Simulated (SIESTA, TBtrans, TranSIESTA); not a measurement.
# B chain with one bond drawn out by 0.9 Å: electron transport

Aim: the current through B chain with one bond drawn out by 0.9 Å as the bias grows, with the potential solved under bias. The current runs along the third cell vector; the first and last atoms are layers of the leads.

Calculated with SIESTA 5.4.2, TranSIESTA 5.4.2 and TBtrans 5.4.2; PBE, numerical atomic orbitals (SZP), PseudoDojo norm-conserving files converted to PSML; Green functions with half-infinite leads, in the first sound run; inputs show where later runs differ.

### Step 1. Set-up

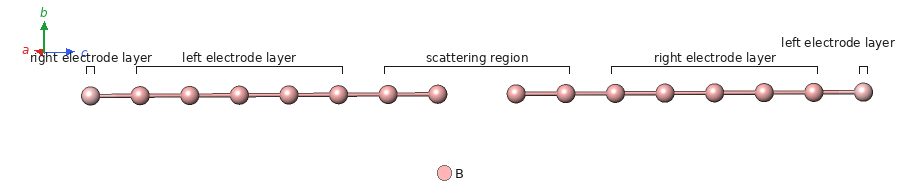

Start, viewed from the side, with the c axis across the page; boron pink. Some periodic images of atoms are drawn too.

The cell holds 14 atoms: 14 B. Cell: a = 9.000 Å, b = 9.000 Å, c = 22.600 Å, α = 90.0°, β = 90.0°, γ = 90.0°. Regions: left electrode layer, 5 atoms (5 B); scattering region, 4 atoms (4 B); right electrode layer, 5 atoms (5 B). Vacuum lies along a and b. The structure's axis is c.

Coordinates:

```
B
1.0
     9.00000    0.00000    0.00000
     0.00000    9.00000    0.00000
     0.00000    0.00000   22.60000
B
14
Direct
  0.50000 0.50000 0.03429
  0.50000 0.50000 0.10288
  0.50000 0.50000 0.17146
  0.50000 0.50000 0.24004
  0.50000 0.50000 0.30863
  0.50000 0.50000 0.37721
  0.50000 0.50000 0.44580
  0.50000 0.50000 0.55420
  0.50000 0.50000 0.62279
  0.50000 0.50000 0.69137
  0.50000 0.50000 0.75996
  0.50000 0.50000 0.82854
  0.50000 0.50000 0.89712
  0.50000 0.50000 0.96571
```

### Step 2. Bulk run of the lead

The half-infinite leads enter through self-energies, which come from the Hamiltonian of one bulk principal layer. This run also gives the lead's Fermi level, to which the junction is matched.

ELEC.fdf

```
SystemLabel ELEC
NumberOfAtoms 5
NumberOfSpecies 1
%block ChemicalSpeciesLabel
  1 5 B
%endblock ChemicalSpeciesLabel
LatticeConstant 1.0 Ang
%block LatticeVectors
  9.000000 0.000000 0.000000
  0.000000 9.000000 0.000000
  0.000000 0.000000 7.750000
%endblock LatticeVectors
AtomicCoordinatesFormat Ang
%block AtomicCoordinatesAndAtomicSpecies
  4.500000 4.500000 0.775000 1
  4.500000 4.500000 2.325000 1
  4.500000 4.500000 3.875000 1
  4.500000 4.500000 5.425000 1
  4.500000 4.500000 6.975000 1
%endblock AtomicCoordinatesAndAtomicSpecies
XC.Functional GGA
XC.Authors PBE
PAO.BasisSize SZP
PAO.EnergyShift 0.01 Ry
PAO.SplitNorm 0.15
Mesh.Cutoff 250 Ry
ElectronicTemperature 300 K
Spin non-polarized
MaxSCFIterations 200
SCF.MustConverge true
SCF.DM.Tolerance 0.0001
SCF.H.Tolerance 0.001 eV
SCF.Mixer.Method Pulay
SCF.Mixer.Weight 0.1
SCF.Mixer.History 10
WriteMullikenPop 1
%block kgrid.MonkhorstPack
  1 0 0 0.0
  0 1 0 0.0
  0 0 40 0.0
%endblock kgrid.MonkhorstPack
Diag.ParallelOverK true
TS.HS.Save true
```

Launch:

```bash
$ OMP_NUM_THREADS=1 mpirun -n 2 siesta ELEC.fdf > main.lead.out
```

Log:

```text
[set-up: chosen lines alone; mixer, timer, moment and ruler lines and repeats of a warning are left out throughout]
                           *  WELCOME TO SIESTA  *
reinit: Reading from file ELEC.fdf
reinit: System Label: ELEC
%block PAO.Basis                 # Define Basis set
# WARNING: This information might be incomplete!
B                     2                    # Species label, number of l-shells
 n=2   0   1                         # n, l, Nzeta
   5.254
   1.000
 n=2   1   1 P   1                   # n, l, Nzeta, Polarization, NzetaPol
   6.393
   1.000
%endblock PAO.Basis
siesta: System type = chain
initatomlists: Number of atoms, orbitals, and projectors:      5    45    40
redata: Spin configuration                          = none
redata: Mesh Cutoff                                 =   250.0000 Ry
redata: Max. number of SCF Iter                     =      200
Total number of electrons:    15.000000
siesta: k-grid: Number of k-points = 21
Attempting to read DM from file... Failed...
InitMesh: MESH = 90 x 90 x 80 = 648000
InitMesh: Mesh cutoff (required, used) =   250.000   276.377 Ry
[...]
iscf     Eharris(eV)        E_KS(eV)     FreeEng(eV)     dDmax    Ef(eV) dHmax(eV)
   scf:    1     -391.439546     -386.916751     -386.923060  1.392345 -6.630504  0.619038
   scf:    2     -386.934623     -386.925733     -386.932032  0.002011 -6.607421  0.535963
   scf:    3     -386.983453     -386.956487     -386.962723  0.012995 -6.466981  0.051030
   scf:    4     -386.957584     -386.957071     -386.963299  0.002034 -6.524287  0.019428
   scf:    5     -386.957090     -386.957081     -386.963308  0.000214 -6.513739  0.001405
   scf:    6     -386.957081     -386.957081     -386.963308  0.000017 -6.512883  0.000022
SCF Convergence by DM+H criterion
max |DM_out - DM_in|         :     0.0000170953
max |H_out - H_in|      (eV) :     0.0000221673
SCF cycle converged after 6 iterations
[...]
siesta: E_KS(eV) =             -386.9571
[...]
Max    0.000000    constrained
[...]
siesta: Final energy (eV):
siesta:  Band Struct. =    -159.254944
siesta:       Kinetic =     220.519759
siesta:       Hartree =     404.820847
siesta:         Edftu =       0.000000
siesta:       Eso     =       0.000000
siesta:    Ext. field =       0.000000
siesta:         Exch. =    -134.082852
siesta:         Corr. =     -14.927268
siesta:     Bulk bias =       0.000000
siesta:   Exch.-corr. =    -149.010120
siesta:  Ion-electron =   -1015.958664
siesta:       Ion-ion =     152.671097
siesta:       Ekinion =       0.000000
siesta: D3 dispersion =       0.000000
siesta:         Total =    -386.957081
siesta:         Fermi =      -6.512883
[...]
WARNING: BASIS_ENTHALPY and BASIS_HARRIS_ENTHALPY files are deprecated. They will be removed in future releases.
[...]
Mulliken Atomic Populations:
Atom #   charge [q] valence [e]  Species
     1    -0.000000    3.000000  B
     2    -0.000000    3.000000  B
     3     0.000000    3.000000  B
     4     0.000000    3.000000  B
     5     0.000000    3.000000  B
--------------------
 Total    -0.000000
[...]
Job completed
Job completed
```

Elapsed: 3.7 s, on 2 MPI ranks of Arm Neoverse V1, shared host; peak memory 0.38 GiB.

Numbers from this step:

| Property | Result |
| --- | --- |
| free energy | -386.9633 eV |
| Fermi energy | -6.513 eV |
| orbitals | 45 |
| largest coupling past the next principal layer | 0 eV |

SIESTA lists orbital radii in bohr. The longest on the lead's atoms, 6.39 bohr, is 3.38 Å, so two such orbitals overlap up to 6.77 Å; the nearest atoms of layers two apart are 9.30 Å apart. The projectors of the pseudopotentials let the Hamiltonian reach a little farther than the overlap.

A principal layer may touch only the next one. The stored Hamiltonian has no element past the next layer.

### Step 3. Self-consistent junction, 0 V, case first run

This step: PBE, numerical atomic orbitals (SZP), PseudoDojo norm-conserving files converted to PSML; open system by non-equilibrium Green functions (TranSIESTA 5.4.2).

Now the junction itself. A periodic cycle gives a start, then the density is found from Green functions with open boundaries, summed on a complex contour that starts below the deepest valence shell.

DEV.fdf

```
SystemLabel DEV
NumberOfAtoms 14
NumberOfSpecies 1
%block ChemicalSpeciesLabel
  1 5 B
%endblock ChemicalSpeciesLabel
LatticeConstant 1.0 Ang
%block LatticeVectors
  9.000000 0.000000 0.000000
  0.000000 9.000000 0.000000
  0.000000 0.000000 22.600000
%endblock LatticeVectors
AtomicCoordinatesFormat Ang
%block AtomicCoordinatesAndAtomicSpecies
  4.500000 4.500000 0.775000 1
  4.500000 4.500000 2.325000 1
  4.500000 4.500000 3.875000 1
  4.500000 4.500000 5.425000 1
  4.500000 4.500000 6.975000 1
  4.500000 4.500000 8.525000 1
  4.500000 4.500000 10.075000 1
  4.500000 4.500000 12.525000 1
  4.500000 4.500000 14.075000 1
  4.500000 4.500000 15.625000 1
  4.500000 4.500000 17.175000 1
  4.500000 4.500000 18.725000 1
  4.500000 4.500000 20.275000 1
  4.500000 4.500000 21.825000 1
%endblock AtomicCoordinatesAndAtomicSpecies
XC.Functional GGA
XC.Authors PBE
PAO.BasisSize SZP
PAO.EnergyShift 0.01 Ry
PAO.SplitNorm 0.15
Mesh.Cutoff 250 Ry
ElectronicTemperature 300 K
Spin non-polarized
MaxSCFIterations 200
SCF.MustConverge true
SCF.DM.Tolerance 0.002
SCF.H.Tolerance 0.03 eV
TS.SCF.DM.Tolerance 0.0001
TS.SCF.H.Tolerance 2.205e-04 Ry
SCF.Mixer.Method Pulay
SCF.Mixer.Weight 0.1
SCF.Mixer.History 10
WriteMullikenPop 1
%block kgrid.MonkhorstPack
  1 0 0 0.0
  0 1 0 0.0
  0 0 7 0.0
%endblock kgrid.MonkhorstPack
%block TS.Elecs
  Left
  Right
%endblock TS.Elecs
%block TS.Elec.Left
  HS ELEC.TSHS
  chemical-potential Left
  semi-inf-direction -A3
  electrode-position 1
  bulk true
  Eta 0.0001 eV
  Out-of-core true
  tbt.Out-of-core false
%endblock TS.Elec.Left
%block TS.Elec.Right
  HS ELEC.TSHS
  chemical-potential Right
  semi-inf-direction +A3
  electrode-position end -1
  bulk true
  Eta 0.0001 eV
  Out-of-core true
  tbt.Out-of-core false
%endblock TS.Elec.Right
%block TS.ChemPots
  Left
  Right
%endblock TS.ChemPots
%block TS.ChemPot.Left
  mu V/2
  contour.eq
    begin
      C-Left
      T-Left
    end
%endblock TS.ChemPot.Left
%block TS.Contour.C-Left
  part circle
  from -30.0 eV + V/2 to -10 kT + V/2
  points 25
  method g-legendre
%endblock TS.Contour.C-Left
%block TS.Contour.T-Left
  part tail
  from prev to inf
  points 10
  method g-fermi
%endblock TS.Contour.T-Left
%block TS.ChemPot.Right
  mu -V/2
  contour.eq
    begin
      C-Right
      T-Right
    end
%endblock TS.ChemPot.Right
%block TS.Contour.C-Right
  part circle
  from -30.0 eV - V/2 to -10 kT - V/2
  points 25
  method g-legendre
%endblock TS.Contour.C-Right
%block TS.Contour.T-Right
  part tail
  from prev to inf
  points 10
  method g-fermi
%endblock TS.Contour.T-Right
TS.Elecs.Neglect.Principal true
TS.Contours.Eq.Pole 2.5 eV
%block TS.Contours.nEq
  neq
%endblock TS.Contours.nEq
%block TS.Contour.nEq.neq
  part line
  from -|V|/2 - 5 kT to |V|/2 + 5 kT
  delta 0.02 eV
  method mid-rule
%endblock TS.Contour.nEq.neq
SaveElectrostaticPotential true
DM.UseSaveDM true
SolutionMethod transiesta
TS.Voltage 0 eV
TS.SCF.dQ.Converge false
TS.Contours.nEq.Eta 0.005 eV
```

Launch:

```bash
$ OMP_NUM_THREADS=1 mpirun -n 2 siesta DEV.fdf > main.scf0.out
```

Log:

```text
[set-up: chosen lines alone; mixer, timer, moment and ruler lines and repeats of a warning are left out throughout]
                           *  WELCOME TO SIESTA  *
reinit: Reading from file DEV.fdf
reinit: System Label: DEV
# WARNING: This information might be incomplete!
siesta: System type = chain
initatomlists: Number of atoms, orbitals, and projectors:     14   126   112
redata: Spin configuration                          = none
redata: Mesh Cutoff                                 =   250.0000 Ry
redata: Max. number of SCF Iter                     =      200
Total number of electrons:    42.000000
siesta: k-grid: Number of k-points = 4
ts: Voltage                                         =    0.0000 Volts
ts: Electronic temperature                          =  300.000000 K
ts: Solution method                                 =    BTD
ts:           >> Electrodes <<
ts: >> Left
ts:   Semi-infinite direction for electrode         = negative wrt. E3
ts:   Chemical shift                                =    0.000000 eV
ts:   Electronic temperature                        =  300.000000 K
ts:   Bulk H, S in electrode region                 =    T
ts: >> Right
ts:   Semi-infinite direction for electrode         = positive wrt. E3
ts:   Chemical shift                                =    0.000000 eV
ts:   Electronic temperature                        =  300.000000 K
ts:   Bulk H, S in electrode region                 =    T
ts:            >> Residual contour <<
ts:    Number of poles                              =   16
ts:          >> Equilibrium contour <<
 Left principal cell is perfect!
 Right principal cell is perfect!
Attempting to read DM, EDM from TSDE file... Failed...
Attempting to read DM from file... Failed...
transiesta: Initialization run using siesta
InitMesh: MESH = 90 x 90 x 216 = 1749600
InitMesh: Mesh cutoff (required, used) =   250.000   252.460 Ry
[...]
iscf     Eharris(eV)        E_KS(eV)     FreeEng(eV)     dDmax    Ef(eV) dHmax(eV)
   scf:    1    -1073.310587    -1074.112038    -1074.171071  1.403880 -6.455343 11.534337
   scf:    2    -1066.674521    -1076.862542    -1076.910608  0.164814 -6.733317  8.378406
   scf:    3    -1080.342107    -1079.828733    -1079.872614  0.080304 -6.587400  1.388445
   scf:    4    -1080.460974    -1080.324409    -1080.358825  0.056521 -6.562625  0.539407
   scf:    5    -1080.383385    -1080.366225    -1080.400537  0.009501 -6.545124  0.322379
   scf:    6    -1080.354005    -1080.384247    -1080.416151  0.023059 -6.536282  0.651682
   scf:    7    -1080.058958    -1080.313680    -1080.348446  0.035382 -6.510900  1.407608
   scf:    8    -1080.130170    -1080.359521    -1080.391152  0.043217 -6.540296  1.116976
   scf:    9    -1079.766454    -1080.251526    -1080.286429  0.048516 -6.524951  1.980429
   scf:   10    -1080.386879    -1080.349394    -1080.384472  0.010508 -6.536541  0.956630
   scf:   11    -1080.427459    -1080.397921    -1080.431659  0.010973 -6.549595  0.626664
   scf:   12    -1080.419692    -1080.411234    -1080.444360  0.006580 -6.556728  0.318949
   scf:   13    -1080.417084    -1080.415596    -1080.448586  0.003208 -6.559580  0.054663
   scf:   14    -1080.415785    -1080.415792    -1080.448708  0.001174 -6.560800  0.015271
SCF Convergence by DM+H criterion
max |DM_out - DM_in|         :     0.0011742216
max |H_out - H_in|      (eV) :     0.0152705493
SCF cycle converged after 14 iterations
[...]
*  WELCOME TO TRANSIESTA  *
[...]
transiesta: Charge distribution, target =     42.00000
Total charge                  [Q]  :     42.00000
Device                        [D]  :     10.85834
Left                          [E1] :    13.94415
Left                 / device [C1] :     1.11434
Right                         [E2] :    13.94415
Right                / device [C2] :     1.11434
Other                         [O]  :      1.02469
Excess charge                [dQ]  :  2.84217E-14
ts-q:         D        E1        C1        E2        C2         dQ
ts-q:    10.653    13.944     1.125    13.944     1.125 -0.184E+00
[...]
iscf     Eharris(eV)        E_KS(eV)     FreeEng(eV)     dDmax    Ef(eV) dHmax(eV)
ts-scf:    1    -1559.931552    -1561.910461    -1561.910461  0.030747 -6.560800  1.145071
ts-q:    11.129    13.944     1.156    13.944     1.156  0.353E+00
ts-scf:    2    -1568.550296    -1565.631311    -1565.631311  0.040416 -6.560800  2.308575
ts-q:    10.806    13.944     1.138    13.944     1.138 -0.488E-02
ts-scf:    3    -1560.724604    -1563.326192    -1563.326192  0.027959 -6.560800  0.069182
ts-q:    10.802    13.944     1.140    13.944     1.140 -0.474E-02
ts-scf:    4    -1563.426120    -1563.376228    -1563.376228  0.001748 -6.560800  0.053980
ts-q:    10.816    13.944     1.142    13.944     1.142  0.122E-01
ts-scf:    5    -1563.723545    -1563.549150    -1563.549150  0.002871 -6.560800  0.064285
ts-q:    10.758    13.944     1.134    13.944     1.134 -0.601E-01
ts-scf:    6    -1562.392672    -1562.984317    -1562.984317  0.005447 -6.560800  0.358625
ts-q:    10.809    13.944     1.140    13.944     1.140  0.258E-02
ts-scf:    7    -1563.971522    -1563.476894    -1563.476894  0.004569 -6.560800  0.014081
ts-q:    10.811    13.944     1.140    13.944     1.140  0.478E-02
ts-scf:    8    -1563.512903    -1563.494751    -1563.494751  0.000178 -6.560800  0.026748
ts-q:    10.808    13.944     1.140    13.944     1.140  0.139E-02
ts-scf:    9    -1563.449717    -1563.472489    -1563.472489  0.000323 -6.560800  0.007541
ts-q:    10.808    13.944     1.140    13.944     1.140  0.927E-03
ts-scf:   10    -1563.461796    -1563.467177    -1563.467177  0.000082 -6.560800  0.004428
ts-q:    10.807    13.944     1.140    13.944     1.140  0.701E-04
ts-scf:   11    -1563.451372    -1563.459338    -1563.459338  0.000071 -6.560800  0.000777
SCF Convergence by DM+H criterion
max |DM_out - DM_in|         :     0.0000707686
max |H_out - H_in|      (eV) :     0.0007766053
     Q(TS) - Q(dev)          :     0.0000701053
SCF cycle converged after 11 iterations
[...]
siesta: E_KS(eV) =            -1080.1431
[...]
Max    5.596314    constrained
[...]
Max    5.596314    constrained
[...]
transiesta: Charge distribution, target =     42.00000
Total charge                  [Q]  :     42.00007
Device                        [D]  :     10.80722
Left                          [E1] :    13.94415
Left                 / device [C1] :     1.13993
Right                         [E2] :    13.94415
Right                / device [C2] :     1.13993
Other                         [O]  :      1.02469
Excess charge                [dQ]  :  7.01053E-05
[...]
siesta: Final energy (eV):
siesta:  Band Struct. =    -444.962089
siesta:       Kinetic =     607.337093
siesta:       Hartree =    1093.872536
siesta:         Edftu =       0.000000
siesta:       Eso     =       0.000000
siesta:    Ext. field =       0.000000
siesta:         Exch. =    -371.132395
siesta:         Corr. =     -41.469275
siesta:     Bulk bias =       0.000000
siesta:   Exch.-corr. =    -412.601670
siesta:  Ion-electron =   -2760.276706
siesta:       Ion-ion =     391.525598
siesta:       Ekinion =       0.000000
siesta: D3 dispersion =       0.000000
siesta:         Total =   -1080.143149
ts:         E-dN  =       0.000000
ts:     Band Stru =    -138.288744
ts:       Kinetic =     178.638476
ts:      Ion-elec =   -2814.894278
ts:         Total =   -1563.459338
siesta:         Fermi =      -6.560800
siesta: Atomic forces (eV/Ang):
siesta:      1    0.000000    0.000000    0.083870
siesta:      2   -0.000000   -0.000000    0.022969
siesta:      3    0.000000    0.000000   -0.209178
siesta:      4   -0.000000    0.000000    0.064211
siesta:      5   -0.000000    0.000000    0.659794
siesta:      6    0.000000   -0.000000   -0.895929
siesta:      7    0.000000   -0.000000    5.596314
siesta:      8   -0.000000    0.000000   -5.596313
siesta:      9   -0.000000   -0.000000    0.895928
siesta:     10    0.000000   -0.000000   -0.659794
siesta:     11    0.000000   -0.000000   -0.064211
siesta:     12   -0.000000   -0.000000    0.209178
siesta:     13    0.000000    0.000000   -0.022969
siesta:     14   -0.000000    0.000000   -0.083870
siesta: ----------------------------------------
siesta:    Tot   -0.000000    0.000000    0.000000
[...]
WARNING: BASIS_ENTHALPY and BASIS_HARRIS_ENTHALPY files are deprecated. They will be removed in future releases.
[...]
Mulliken Atomic Populations:
Atom #   charge [q] valence [e]  Species
     1    -0.000322    3.000322  B
     2    -0.006037    3.006037  B
     3     0.002602    2.997398  B
     4     0.012369    2.987631  B
     5    -0.035068    3.035068  B
     6    -0.078007    3.078007  B
     7     0.104429    2.895571  B
     8     0.104429    2.895571  B
     9    -0.078007    3.078007  B
    10    -0.035068    3.035068  B
    11     0.012369    2.987631  B
    12     0.002602    2.997398  B
    13    -0.006037    3.006037  B
    14    -0.000322    3.000322  B
--------------------
 Total    -0.000070
[...]
dhscf: Vacuum level (max, mean) =   -0.048630   -0.127299 eV
[...]
Job completed
Job completed
```

The job ended after 24 s (2 MPI ranks; peak memory 0.58 GiB).

Numbers from this step:

```yaml
orbitals: 126
excess_charge_of_the_open_region: 7.01e-5 e
```

The open region is not held to a fixed charge; it ends 7.0e-5 electron over neutrality, which is small. The largest force on an atom between the electrode layers and over 3 Å from them is 5.6 eV/Å, so this geometry lies far from its minimum at this level.

(Part 1 of 4 ends here.)

[Logs are printed without paths, hosts, clocks, repeated set-up lines and the standing remarks that a program may print on its own settings, such as how far it seeks lower states.]

[Hosts, paths, dates, database ids (printed as entryN), source tags and the programs' standing remarks are cut or masked in the printed files.]

[The hand estimate by Mott's formula is printed only where it lies within 25 % of the full integral.]
